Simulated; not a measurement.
# F on Pt(111): change of the work function, part 2 of 4

Wanted: Δφ(θ) for F/Pt(111), starting from the fcc site.

Plane-wave DFT, PBE, built-in PAW (set soft_1); PAW set soft_1.

So far, work function, upper face (eV): step 2 (the clean slab) 5.70.

### Step 3. The covered slab, k-mesh 4×4×1, coverage 0.111 ML

System of this step: Pt36F (F/Pt(111)). The cell holds 37 atoms: 36 Pt and 1 F. Its edges and angles: a = 8.316 Å, b = 8.316 Å, c = 26.084 Å, α = 90.0°, β = 90.0°, γ = 60.0°. Vacuum lies along c.

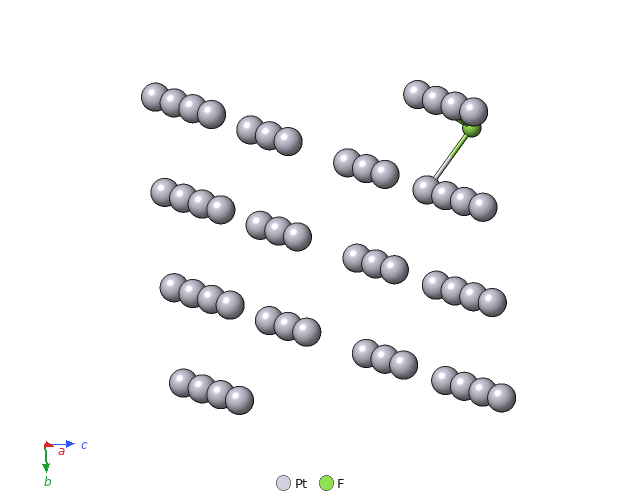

The cell of this step (platinum light grey, fluorine green). Bonds to atoms that aren't drawn are left out. Some periodic images of atoms are drawn too.

The clean slab as it ended is repeated in the plane and the adsorbate is set on one face; the cell's size fixes the coverage, and the k-mesh shrinks with it to keep the sampling density about even. Adsorbate and upper layers relax, since the dipole depends on the height.

The input, input.yaml:

```yaml
crystal:
  lattice:
    - [8.3155757468, 1.0e-10, 0.0]
    - [4.1577878733, 7.2014998438, 0.0]
    - [0.0, 0.0, 26.0841810294]
  atoms:
    - { symbol: Pt, position: [0.0, 0.0, 0.3450367098] }
    - { symbol: Pt, position: [0.1111111111, 0.1111111111, 0.4318024416] }
    - { symbol: Pt, position: [0.2222222222, 0.2222222222, 0.5202269161] }
    - { symbol: Pt, position: [0.0, 0.0, 0.6097530974] }
    - { symbol: Pt, position: [0.0, 0.3333333333, 0.3450367098] }
    - { symbol: Pt, position: [0.1111111111, 0.4444444444, 0.4318024416] }
    - { symbol: Pt, position: [0.2222222222, 0.5555555556, 0.5202269161] }
    - { symbol: Pt, position: [0.0, 0.3333333333, 0.6097530974] }
    - { symbol: Pt, position: [0.0, 0.6666666667, 0.3450367098] }
    - { symbol: Pt, position: [0.1111111111, 0.7777777778, 0.4318024416] }
    - { symbol: Pt, position: [0.2222222222, 0.8888888889, 0.5202269161] }
    - { symbol: Pt, position: [0.0, 0.6666666667, 0.6097530974] }
    - { symbol: Pt, position: [0.3333333333, 0.0, 0.3450367098] }
    - { symbol: Pt, position: [0.4444444444, 0.1111111111, 0.4318024416] }
    - { symbol: Pt, position: [0.5555555556, 0.2222222222, 0.5202269161] }
    - { symbol: Pt, position: [0.3333333333, 0.0, 0.6097530974] }
    - { symbol: Pt, position: [0.3333333333, 0.3333333333, 0.3450367098] }
    - { symbol: Pt, position: [0.4444444444, 0.4444444444, 0.4318024416] }
    - { symbol: Pt, position: [0.5555555556, 0.5555555556, 0.5202269161] }
    - { symbol: Pt, position: [0.3333333333, 0.3333333333, 0.6097530974] }
    - { symbol: Pt, position: [0.3333333333, 0.6666666667, 0.3450367098] }
    - { symbol: Pt, position: [0.4444444444, 0.7777777778, 0.4318024416] }
    - { symbol: Pt, position: [0.5555555556, 0.8888888889, 0.5202269161] }
    - { symbol: Pt, position: [0.3333333333, 0.6666666667, 0.6097530974] }
    - { symbol: Pt, position: [0.6666666667, 0.0, 0.3450367098] }
    - { symbol: Pt, position: [0.7777777778, 0.1111111111, 0.4318024416] }
    - { symbol: Pt, position: [0.8888888889, 0.2222222222, 0.5202269161] }
    - { symbol: Pt, position: [0.6666666667, 0.0, 0.6097530974] }
    - { symbol: Pt, position: [0.6666666667, 0.3333333333, 0.3450367098] }
    - { symbol: Pt, position: [0.7777777778, 0.4444444444, 0.4318024416] }
    - { symbol: Pt, position: [0.8888888889, 0.5555555556, 0.5202269161] }
    - { symbol: Pt, position: [0.6666666667, 0.3333333333, 0.6097530974] }
    - { symbol: Pt, position: [0.6666666667, 0.6666666667, 0.3450367098] }
    - { symbol: Pt, position: [0.7777777778, 0.7777777778, 0.4318024416] }
    - { symbol: Pt, position: [0.8888888889, 0.8888888889, 0.5202269161] }
    - { symbol: Pt, position: [0.6666666667, 0.6666666667, 0.6097530974] }
    - { symbol: F, position: [0.1111111111, 0.1111111111, 0.6549632902] }
kpoints:
  mp_grid: { grid: [4, 4, 1] }
hamiltonian:
  xc: pbe
  pseudopotentials: { kind: paw, paw: { folder: soft_1 } }
scf:
  occupations: { method: fermi_dirac, width: 0.1 }
  convergence: { dr2_threshold: 1.0e-08 }
efield:
  axis: 3
  dipole_correction: true
  ramp_position: 0.97
  ramp_width: 0.06
relax:
  f_tol: 0.02
  max_steps: 60
  constraints:
    - { sites: [0, 1, 4, 5, 8, 9, 12, 13, 16, 17, 20, 21, 24, 25, 28, 29, 32, 33] }
output:
  write_potential: true
  write_density: true
  volumetric_format: npy
```

On the command line:

```console
$ dft run input.yaml --threads 4 --pin off --max-ram 16384MiB --backend cpu --events-out ev --progress --plain --runs-dir out
```

Numbers of over 12 decimals in the logs are rounded to 6 here.

Log:

```text
[...]
Crystal: 37 atoms, lattice volume = 1562.041 Å³
Basis set: ecut = 420 eV, 30483 PW (Γ), exchange–correlation on 120×120×360 points (8 copies of the dense FFT grid, shifted against one another)
Bands: 393, of which v1, the nominal top of the filled ones, is band 328 counted from 1 (327 counted from 0)
Symmetry: 6 space group operations
[...]
k-points: 4 of 16 (time reversal used)
[...]
SCF iter   1: F=—  HF=-451698.211454 eV  |F-HF|=—  |Δ(HF+E_count)|=         —  Δρ=5.40e-2  dr2=5.18e1  ethr=3.10e-3  p=0.000 e·Å  D=3.58e-7 V/Å  ΔV_dip=-0.00 eV  dr2_dipole=3.56e-1  V_vac-E_F(+/−)=4.65/4.65 eV  ⟨swp⟩=7.2  Hψ=6438  notcnv=0  defer=60
[...]
SCF iter  15: F=-451685.463043 eV  HF=-451685.463043 eV  |F-HF|=1.37e-8  |Δ(HF+E_count)|=   5.23e-8  Δρ=4.68e-7  dr2=9.93e-9  ethr=1.53e-12  p=0.055 e·Å  D=6.42e-3 V/Å  ΔV_dip=-0.17 eV  dr2_dipole=1.78e-13  V_vac-E_F(+/−)=5.50/5.67 eV  ⟨swp⟩=9.0  Hψ=9631  notcnv=0
SCF 1 converged in 15 iterations: F = -451685.463043 eV  dr2 = 9.93e-9
[...]
relax step   1: F+E_penalty+E_count = -451685.46304257 eV  Δ(F+E_penalty+E_count) = +0.000e0 eV  max|allowed force component| = 6.124e0 eV/Å  Δτ_max = 0.0000 Å  (15 SCF iters, accepted)
[...]
SCF iter  13: F=-451686.586845 eV  HF=-451686.586845 eV  |F-HF|=1.16e-8  |Δ(HF+E_count)|=   7.81e-8  Δρ=2.55e-7  dr2=2.49e-9  ethr=1.53e-12  p=0.002 e·Å  D=2.37e-4 V/Å  ΔV_dip=-0.01 eV  dr2_dipole=9.99e-11  V_vac-E_F(+/−)=5.67/5.67 eV  ⟨swp⟩=8.2  Hψ=9223  notcnv=0
SCF 2 converged in 13 iterations: F = -451686.586845 eV  dr2 = 2.49e-9
[...]
relax step   2: F+E_penalty+E_count = -451686.58684516 eV  Δ(F+E_penalty+E_count) = -1.124e0 eV  max|allowed force component| = 2.096e0 eV/Å  Δτ_max = 0.1421 Å  (13 SCF iters, accepted)
SCF iter   1: F=—  HF=-451687.042545 eV  |F-HF|=—  |Δ(HF+E_count)|=         —  Δρ=4.28e-3  dr2=1.26e0  ethr=5.73e-4  p=0.002 e·Å  D=2.37e-4 V/Å  ΔV_dip=-0.01 eV  dr2_dipole=4.01e-1  V_vac-E_F(+/−)=5.68/5.68 eV  ⟨swp⟩=4.5  Hψ=3033  notcnv=0  defer=137
[...]
SCF iter  13: F=-451686.970421 eV  HF=-451686.970421 eV  |F-HF|=4.19e-9  |Δ(HF+E_count)|=   8.89e-8  Δρ=2.28e-7  dr2=3.71e-9  ethr=1.53e-12  p=-0.058 e·Å  D=-6.68e-3 V/Å  ΔV_dip=0.17 eV  dr2_dipole=6.23e-10  V_vac-E_F(+/−)=5.85/5.68 eV  ⟨swp⟩=8.0  Hψ=9161  notcnv=0
SCF 3 converged in 13 iterations: F = -451686.970421 eV  dr2 = 3.71e-9
relax step   3: F+E_penalty+E_count = -451686.97042120 eV  Δ(F+E_penalty+E_count) = -3.836e-1 eV  max|allowed force component| = 8.969e-1 eV/Å  Δτ_max = 0.1687 Å  (13 SCF iters, accepted)
[...]
relax step   4: F+E_penalty+E_count = -451687.07049942 eV  Δ(F+E_penalty+E_count) = -1.001e-1 eV  max|allowed force component| = 9.329e-2 eV/Å  Δτ_max = 0.1771 Å  (13 SCF iters, accepted)
[...]
relax step   5: F+E_penalty+E_count = -451687.07341055 eV  Δ(F+E_penalty+E_count) = -2.911e-3 eV  max|allowed force component| = 2.143e-2 eV/Å  Δτ_max = 0.0222 Å  (11 SCF iters, accepted)
SCF iter   1: F=—  HF=-451687.076613 eV  |F-HF|=—  |Δ(HF+E_count)|=         —  Δρ=1.51e-4  dr2=2.27e-3  ethr=1.74e-6  p=-0.130 e·Å  D=-1.50e-2 V/Å  ΔV_dip=0.39 eV  dr2_dipole=8.01e-4  V_vac-E_F(+/−)=6.08/5.69 eV  ⟨swp⟩=2.0  Hψ=2546  notcnv=0  defer=141
[...]
SCF iter   8: F=-451687.073624 eV  HF=-451687.073624 eV  |F-HF|=2.15e-8  |Δ(HF+E_count)|=   3.45e-8  Δρ=2.17e-7  dr2=2.14e-9  ethr=1.53e-12  p=-0.129 e·Å  D=-1.49e-2 V/Å  ΔV_dip=0.39 eV  dr2_dipole=1.67e-11  V_vac-E_F(+/−)=6.08/5.69 eV  ⟨swp⟩=9.2  Hψ=10300  notcnv=0
SCF 6 converged in 8 iterations: F = -451687.073624 eV  dr2 = 2.14e-9
relax step   6: F+E_penalty+E_count = -451687.07362416 eV  Δ(F+E_penalty+E_count) = -2.136e-4 eV  max|allowed force component| = 3.725e-3 eV/Å  Δτ_max = 0.0030 Å  (8 SCF iters, accepted)
NSCF: frozen V_eff on 4 k-points
[...]
SCF converged after 8 iterations
Free energy (F): -451687.073624 eV
[...]
Internal energy: -451685.065145 eV  (E = F + TS)
E sigma→0 (E₀):  -451686.069385 eV
Entropy (-TS):   -2.008479 eV (-54.283 meV/atom)
Fermi energy:    4.309580 eV
Dipole field:    D = -0.014910 V/Å  (p = -0.128710 e·Å, saw-weighted, corrected)
Work function:   Φ+ = 6.0753 eV   Φ− = 5.6863 eV
[...]
--- Forces (eV/Å), atoms counted from 1 ---
  atom   1  Pt    -0.01603098    -0.00925549    -0.47653410
  atom   2  Pt    -0.00000000    -0.00000000     0.38402365
  atom   3  Pt     0.00042384     0.00024471    -0.00100414
  atom   4  Pt    -0.00322610    -0.00186259     0.00028099
  atom   5  Pt    -0.00000000     0.01851098    -0.47653410
  atom   6  Pt    -0.02991694     0.03573674     0.44631095
  atom   7  Pt     0.00017557    -0.00010137    -0.00008306
  atom   8  Pt    -0.00000000     0.00372518     0.00028099
  atom   9  Pt    -0.00694964     0.00401238    -0.50607923
  atom  10  Pt    -0.04590739     0.00804047     0.44631095
  atom  11  Pt     0.00000000    -0.00048941    -0.00100414
  atom  12  Pt     0.00005418    -0.00003128     0.00071457
  atom  13  Pt     0.01603098    -0.00925549    -0.47653410
  atom  14  Pt     0.01599045    -0.04377720     0.44631095
  atom  15  Pt    -0.00000000     0.00020273    -0.00008306
  atom  16  Pt     0.00322610    -0.00186259     0.00028099
  atom  17  Pt     0.01601633     0.00924703    -0.49599638
  atom  18  Pt    -0.00000000    -0.00000000     0.39646749
  atom  19  Pt    -0.00017557    -0.00010137    -0.00008306
  atom  20  Pt     0.00069849     0.00040328    -0.00027448
  atom  21  Pt     0.00000000    -0.01849406    -0.49599638
  atom  22  Pt     0.04590739     0.00804047     0.44631095
  atom  23  Pt     0.00056866    -0.00032831    -0.00109732
  atom  24  Pt     0.00000000    -0.00080655    -0.00027448
  atom  25  Pt     0.00000000    -0.00802476    -0.50607923
  atom  26  Pt    -0.01599045    -0.04377720     0.44631095
  atom  27  Pt    -0.00042384     0.00024471    -0.00100414
  atom  28  Pt    -0.00000000     0.00006256     0.00071457
  atom  29  Pt    -0.01601633     0.00924703    -0.49599638
  atom  30  Pt     0.02991694     0.03573674     0.44631095
  atom  31  Pt    -0.00000000     0.00065663    -0.00109732
  atom  32  Pt    -0.00069849     0.00040328    -0.00027448
  atom  33  Pt     0.00694964     0.00401238    -0.50607923
  atom  34  Pt    -0.00000000    -0.00000000     0.97999691
  atom  35  Pt    -0.00056866    -0.00032831    -0.00109732
  atom  36  Pt    -0.00005418    -0.00003128     0.00071457
  atom  37  F     -0.00000000     0.00000000     0.00186678
  max |Σ_I F_I| component: 1.05e-6 eV/Å
--- Band table (eV) ---
  k-point 0: bands = [... 324 lower, 3.9312, 3.9312, 3.9565, 3.9844, 3.9844, 3.9964, 3.9964, 4.0202, ... 61 higher]
  k-point 1: bands = [... 324 lower, 4.1578, 4.1837, 4.1881, 4.1959, 4.2866, 4.3115, 4.3365, 4.3849, ... 61 higher]
  k-point 2: bands = [... 324 lower, 4.3045, 4.3082, 4.3247, 4.3261, 4.3777, 4.4440, 4.4690, 4.6047, ... 61 higher]
  k-point 3: bands = [... 324 lower, 4.2372, 4.3278, 4.3747, 4.4036, 4.4226, 4.4353, 4.4471, 4.4862, ... 61 higher]
--- Relaxed structure (6 steps of the walk, 6 accepted, 0 SCFs on fresh bases) ---
  F+E_penalty+E_count = -451687.07362416 eV   max|allowed force component| = 3.725e-3 eV/Å
  atoms:
    - { symbol: Pt, position: [1.1111113280699722e-11, 1.1111113280699722e-11, 0.3450367098] }
    - { symbol: Pt, position: [0.111111, 0.111111, 0.4318024416] }
    - { symbol: Pt, position: [0.222210, 0.222210, 0.519594] }
    - { symbol: Pt, position: [-0.00431447, -0.00431447, 0.608596] }
    - { symbol: Pt, position: [1.1111139786024182e-11, 0.333333, 0.3450367098] }
    - { symbol: Pt, position: [0.111111, 0.444444, 0.4318024416] }
    - { symbol: Pt, position: [0.221706, 0.555814, 0.519853] }
    - { symbol: Pt, position: [-0.00431447, 0.341962, 0.608596] }
    - { symbol: Pt, position: [-2.222211303859467e-11, 0.666667, 0.3450367098] }
    - { symbol: Pt, position: [0.111111, 0.777778, 0.4318024416] }
    - { symbol: Pt, position: [0.222210, 0.888914, 0.519594] }
    - { symbol: Pt, position: [0.000658633, 0.666337, 0.610732] }
    - { symbol: Pt, position: [0.333333, 1.111111328069972e-11, 0.3450367098] }
    - { symbol: Pt, position: [0.444444, 0.111111, 0.4318024416] }
    - { symbol: Pt, position: [0.555814, 0.221706, 0.519853] }
    - { symbol: Pt, position: [0.341962, -0.00431447, 0.608596] }
    - { symbol: Pt, position: [0.333333, 0.333333, 0.3450367098] }
    - { symbol: Pt, position: [0.444444, 0.444444, 0.4318024416] }
    - { symbol: Pt, position: [0.555814, 0.555814, 0.519853] }
    - { symbol: Pt, position: [0.334166, 0.334166, 0.608926] }
    - { symbol: Pt, position: [0.333333, 0.666667, 0.3450367098] }
    - { symbol: Pt, position: [0.444444, 0.777778, 0.4318024416] }
    - { symbol: Pt, position: [0.554572, 0.889381, 0.521261] }
    - { symbol: Pt, position: [0.334166, 0.665000, 0.608926] }
    - { symbol: Pt, position: [0.666667, -2.2222204306928902e-11, 0.3450367098] }
    - { symbol: Pt, position: [0.777778, 0.111111, 0.4318024416] }
    - { symbol: Pt, position: [0.888914, 0.222210, 0.519594] }
    - { symbol: Pt, position: [0.666337, 0.000658633, 0.610732] }
    - { symbol: Pt, position: [0.666667, 0.333333, 0.3450367098] }
    - { symbol: Pt, position: [0.777778, 0.444444, 0.4318024416] }
    - { symbol: Pt, position: [0.889381, 0.554572, 0.521261] }
    - { symbol: Pt, position: [0.665000, 0.334166, 0.608926] }
    - { symbol: Pt, position: [0.666667, 0.666667, 0.3450367098] }
    - { symbol: Pt, position: [0.777778, 0.777778, 0.4318024416] }
    - { symbol: Pt, position: [0.889381, 0.889381, 0.521261] }
    - { symbol: Pt, position: [0.666337, 0.666337, 0.610732] }
    - { symbol: F, position: [0.111111, 0.111111, 0.673006] }
```

Elapsed: 16 min, on 4 threads of Arm Neoverse V1, shared host; peak memory 10 GiB.

This run has no spin polarisation although its electron count is odd.

Relaxation path:

```
step  energy less that of the first step (eV)  largest force component (eV/Å)
   1                                   0.0000                          6.1241
   2                                  -1.1238                          2.0963
   3                                  -1.5074                          0.8969
   4                                  -1.6075                          0.0933
   5                                  -1.6104                          0.0214
   6                                  -1.6106                          0.0037
```

The run keeps the 6 symmetry operations that it works with, so distortions that break them were not tested.

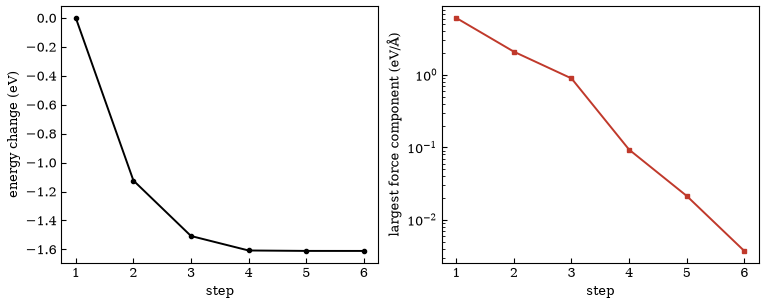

Energy and largest force along the relaxation.

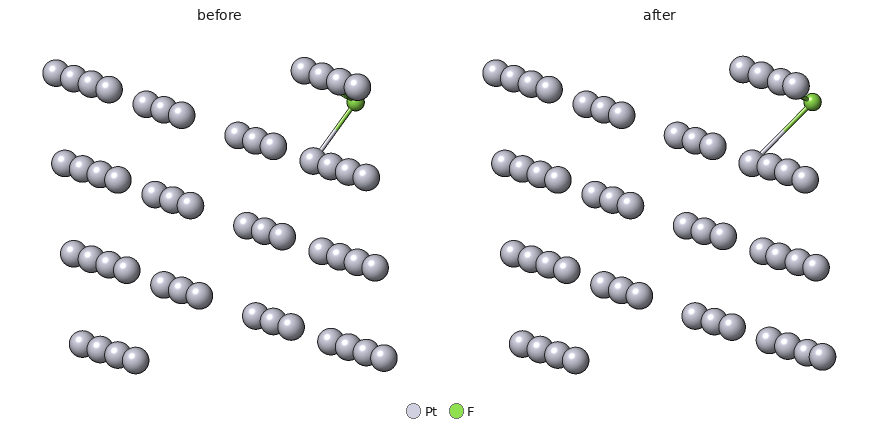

The structure before and after the relaxation, drawn at the same scale. Bonds to atoms that aren't drawn are left out.

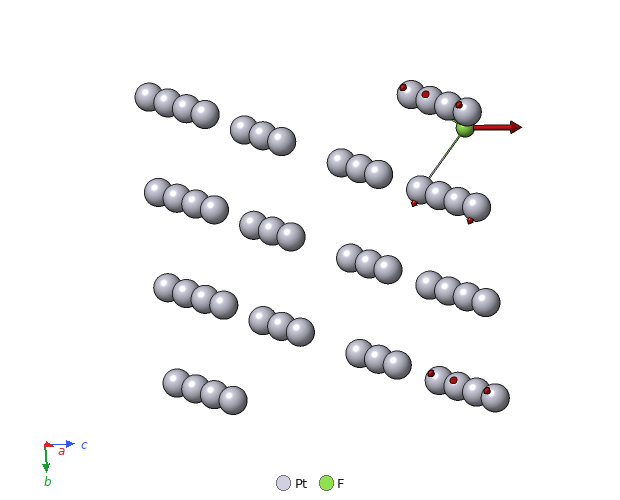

Displacements in the relaxation, exaggerated; the longest in the cell stands for 0.47 Å. Bonds to atoms that aren't drawn are left out. Some periodic images of atoms are drawn too.

The atoms that moved most (Å):

```
atom      dx      dy      dz  length
 F37   0.000   0.000   0.471   0.471
Pt16   0.054  -0.031  -0.030   0.069
 Pt4  -0.054  -0.031  -0.030   0.069
 Pt8   0.000   0.062  -0.030   0.069
Pt35   0.006   0.004   0.027   0.028
Pt23  -0.006   0.004   0.027   0.028
Pt31   0.000  -0.007   0.027   0.028
Pt12   0.004  -0.002   0.026   0.026
```

Final coordinates:

```cif
data_structure
_symmetry_space_group_name_H-M 'P 1'
_symmetry_Int_Tables_number 1
_cell_length_a 8.3156
_cell_length_b 8.3156
_cell_length_c 26.0842
_cell_angle_alpha 90.000
_cell_angle_beta 90.000
_cell_angle_gamma 60.000
_cell_volume 1562.04
loop_
_atom_site_label
_atom_site_type_symbol
_atom_site_fract_x
_atom_site_fract_y
_atom_site_fract_z
_atom_site_occupancy
Pt1 Pt 0.00000 0.00000 0.34504 1
Pt2 Pt 0.11111 0.11111 0.43180 1
Pt3 Pt 0.22221 0.22221 0.51959 1
Pt4 Pt 0.99569 0.99569 0.60860 1
Pt5 Pt 0.00000 0.33333 0.34504 1
Pt6 Pt 0.11111 0.44444 0.43180 1
Pt7 Pt 0.22171 0.55581 0.51985 1
Pt8 Pt 0.99569 0.34196 0.60860 1
Pt9 Pt 0.00000 0.66667 0.34504 1
Pt10 Pt 0.11111 0.77778 0.43180 1
Pt11 Pt 0.22221 0.88891 0.51959 1
Pt12 Pt 0.00066 0.66634 0.61073 1
Pt13 Pt 0.33333 0.00000 0.34504 1
Pt14 Pt 0.44444 0.11111 0.43180 1
Pt15 Pt 0.55581 0.22171 0.51985 1
Pt16 Pt 0.34196 0.99569 0.60860 1
Pt17 Pt 0.33333 0.33333 0.34504 1
Pt18 Pt 0.44444 0.44444 0.43180 1
Pt19 Pt 0.55581 0.55581 0.51985 1
Pt20 Pt 0.33417 0.33417 0.60893 1
Pt21 Pt 0.33333 0.66667 0.34504 1
Pt22 Pt 0.44444 0.77778 0.43180 1
Pt23 Pt 0.55457 0.88938 0.52126 1
Pt24 Pt 0.33417 0.66500 0.60893 1
Pt25 Pt 0.66667 0.00000 0.34504 1
Pt26 Pt 0.77778 0.11111 0.43180 1
Pt27 Pt 0.88891 0.22221 0.51959 1
Pt28 Pt 0.66634 0.00066 0.61073 1
Pt29 Pt 0.66667 0.33333 0.34504 1
Pt30 Pt 0.77778 0.44444 0.43180 1
Pt31 Pt 0.88938 0.55457 0.52126 1
Pt32 Pt 0.66500 0.33417 0.60893 1
Pt33 Pt 0.66667 0.66667 0.34504 1
Pt34 Pt 0.77778 0.77778 0.43180 1
Pt35 Pt 0.88938 0.88938 0.52126 1
Pt36 Pt 0.66634 0.66634 0.61073 1
F37 F 0.11111 0.11111 0.67301 1
```

This step gave:

```yaml
energy_at_zero_smearing: -451686.0694 eV
work_function_upper_face: 6.075 eV
work_function_lower_face: 5.686 eV
dipole_along_the_normal: -0.1287 e·Å
step_between_the_vacuum_levels: 0.3889 eV
```

Running mean over 2.263 Å of the planar mean; the ramp of the sawtooth is left out. Electron's electrostatic potential energy less the Fermi level against z:

```
z (Å)  electron's electrostatic potential energy less the Fermi level (eV)
    4                                                                 5.69
    6                                                                 5.63
    8                                                                -4.86
   10                                                                -12.0
   12                                                                -11.7
   14                                                                -11.7
   16                                                                -11.3
   18                                                                 4.71
   20                                                                 6.07
   22                                                                 6.08
```

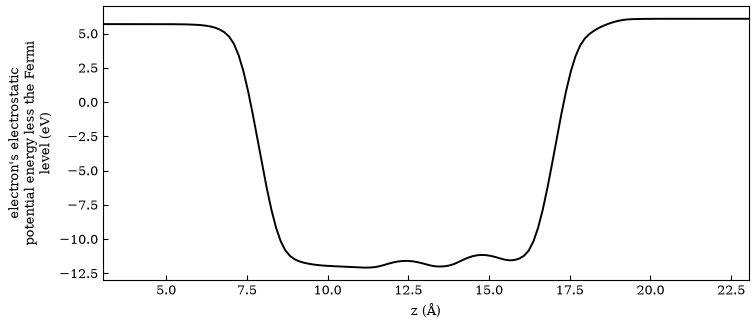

Electron's electrostatic potential energy less the Fermi level, plotted against z.

The relaxation took 6 steps and lowered the energy by 1.6 eV; the largest force on the free atoms ends at 0.0037 eV/Å.

The covered face has 6.08 eV, +0.37 eV against the clean one; the bare back face has moved by +0.01 eV, a measure of how thin the slab is.

(Part 2 of 4 ends here.)

[Logs are printed without paths, hosts, clocks, repeated set-up lines and the standing remarks that a program may print on its own settings, such as how far it seeks lower states.]

[Hosts, paths, dates, database ids (printed as entryN), source tags and the programs' standing remarks are cut or masked in the printed files.]

[Maps of the electrostatic potential energy from the program leave out the sawtooth potential of an applied field or a dipole correction, so their vacuum need not be flat; planar profiles and work functions include it.]
